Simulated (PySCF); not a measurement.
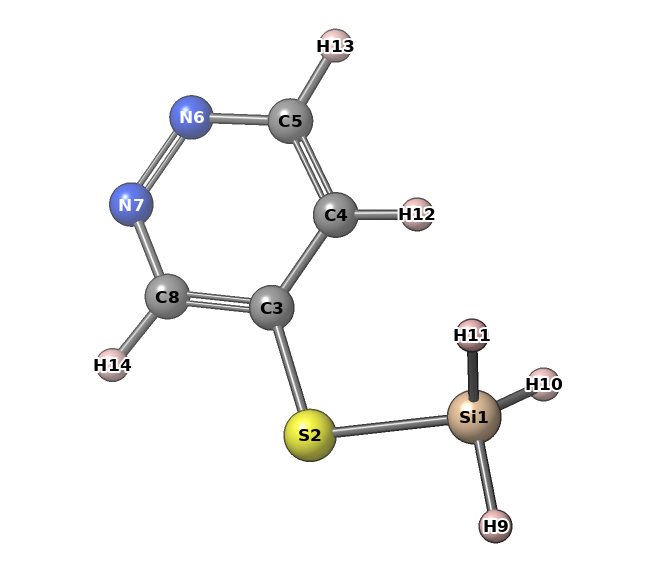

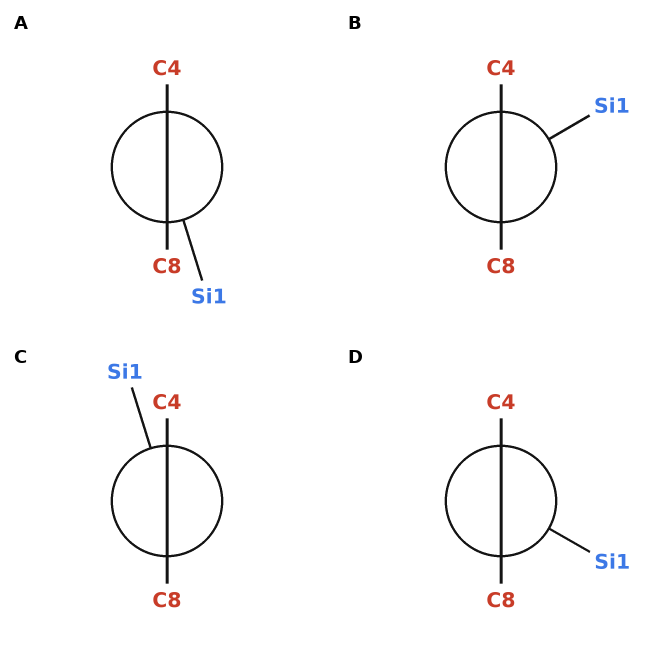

Depth is shown by fading: the farther an atom, the more it takes the colour of the background. Bonds that would overlap in a projection are set slightly apart. Geometry: an end point of a reaction path computed with GFN2-xTB.

> Which Newman projection shows the view along C3–S2, with C3 in front?

C. The torsion angle C4–C3–S2–Si1 is 0°, synperiplanar (eclipsed).

The PBE0/pcSseg-1 NMR shielding run behind this (14 atoms in its input) took 22 s of wall time on one thread of Arm Neoverse V1, with a peak memory of 0.89 GiB. The host was shared with other jobs.
